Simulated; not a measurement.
**Single-point calculation of TiO (part 1 of 3)**

TiO (4 atoms in the cell), computed with DFT r2SCAN+U, scalar-relativistic, plane waves, PAW, Ueff = 4 eV on Ti d.

The structure was built on a prototype by a generator; it need not be a known phase. The run did not end well. It belongs to a series of runs on one base structure; here: volume dafm0: 0.92 V/V0. Figures and captions count atoms from 1; the log counts them from 0 in places.

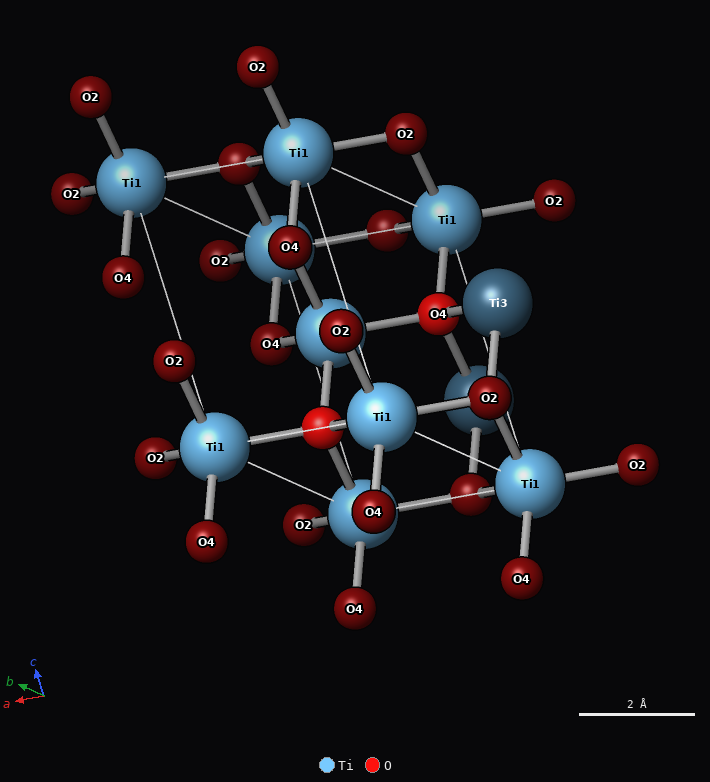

The input geometry (ball-and-stick view of the reduced cell, seen at an oblique angle; neighbours outside the cell are drawn fainter; atoms are numbered from 1 in the order of the input). An atom can appear more than once, as a periodic image. Near neighbours in the periodic cell (some may lie outside the picture): Ti has 4 O at 1.97 Å; O has 4 Ti at 1.97 Å.

Input file:
```yaml
crystal:
  lattice:
    - [0.0, 2.2702472228, 2.2702472228]
    - [2.2702472228, 0.0, 2.2702472228]
    - [4.5404944456, 4.5404944456, 0.0]
  atoms:
    - { symbol: Ti, position: [0.0, 0.0, 0.0], spin: 1.0 }
    - { symbol: O, position: [0.25, 0.25, 0.125] }
    - { symbol: Ti, position: [0.0, 0.0, 0.5], spin: -1.0 }
    - { symbol: O, position: [0.25, 0.25, 0.625] }
basis:
  ecutwfc: 500
kpoints:
  mp_grid: { grid: [16, 16, 8] }
hamiltonian:
  xc: r2scan
  hubbard: { sites: [{ species: Ti, l: d, u_eff: 4.0 }] }
scf:
  occupations: { method: gaussian, width: 0.1 }
output:
  forces: true
  stress: true
  eigenvalues: true
  populations: true
magnetization:
  spin_polarized: true
```

Hardware: 1 thread of AMD EPYC (Zen 5), 32 GiB of memory available, shared host.

Command:
```bash
dft run input.yaml --threads 1 --pin off --max-ram 2560MiB --backend cpu --events-out ev --progress --plain --runs-dir out
```

What the program printed:
```
Ti: projections on atomic orbitals take those of the free atom [Ne] 3s2 3p6 3d2 4s2, of charge +0.00 (hamiltonian.pseudopotentials.projection_atoms); the dataset's partial waves leave at most 4.1e-7 of an orbital's norm unspanned inside its sphere
O: projections on atomic orbitals take those of the free atom [He] 2s2 2p4, of charge +0.00 (hamiltonian.pseudopotentials.projection_atoms); the dataset's partial waves leave at most 1.9e-8 of an orbital's norm unspanned inside its sphere
Engine: dft, x86_64-unknown-linux-gnu
Pseudopotentials: kind: paw
Pseudopotential: Ti, paw, valence charge 12, recommended cutoff 500 eV (meta_gga), Ti.paw
Pseudopotential: O, paw, valence charge 6, recommended cutoff 500 eV (meta_gga), O.paw
Functional definition: r2SCAN
  parameter k0 = 0.174
  parameter k1 = 0.065
  parameter a1 = 4.9479
  exchange = r2scan_x(k0 = k0, k1 = k1, a1 = a1)
  correlation = r2scan_c
Crystal: 4 atoms, lattice volume = 46.804 Å³
Basis set: ecut = 500 eV, 1189 PW (Γ), exchange–correlation on 96×96×192 points (64 copies of the dense FFT grid, shifted against one another)
Bands: 23, of which v1, the nominal top of the filled ones, is band 18 counted from 1 (17 counted from 0)
Symmetry: 6 space group operations
Space group: R3m (ITA 160), of the structure as read, at distance tolerance 3.6e-5 Å
Magnetic group: BNS 160.68 (UNI 1298), of the structure as read, at distance tolerance 3.6e-5 Å
k-points: 213 of 2048 (time reversal used)
Non-local potential: Ti, projectors of the file, l = 0: 3, l = 1: 2, l = 2: 3, l = 3: 1
Non-local potential: O, projectors of the file, l = 0: 2, l = 1: 2, l = 2: 1
PAW form: soft (Blöchl's): semilocal exchange-correlation on the pseudo side does not see the compensation charge
PAW frozen core: Ti, regenerated for the run's functional (the file was generated under x = pbe(κ = 0.804, μ = 0.2195149727645171), c = pbe(β = 0.06672455060314922))
PAW frozen core: O, regenerated for the run's functional (the file was generated under x = pbe(κ = 0.804, μ = 0.2195149727645171), c = pbe(β = 0.06672455060314922))
PAW one-centre angular grid: Ti, 590 points (default); XC on 160 Gauss nodes
PAW one-centre angular grid: O, 302 points (default); XC on 160 Gauss nodes
Initial density: superposition of atomic densities (chi_scale 0.1, normalization cell, long waves kept (reshape's long-wave potential 0.00 eV rms))
Starting moments: Σ|m| = 2 μB on 2 of 4 sites
Starting magnetic order: antiferromagnet; a translation exchanges its spin sublattices: spin-degenerate at every k-point
Initial wavefunctions: pseudopotential atomic-orbital guess
Functional: x = r2scan, c = r2scan; τ floored in thin density (d = 2e-4 eV/Å³)
iter 1 solved again at ethr=2.20e-3 eV; its pass at ethr=3.10e-3 eV (dr2=7.92e-1 eV) is discarded
```

Run time: the r2SCAN+U single point behind this (4 atoms in its input) was stopped at its time limit after 2.3 min of wall time on one thread of AMD EPYC 9R45 (Zen 5). The machine was shared, and the program was a development build.
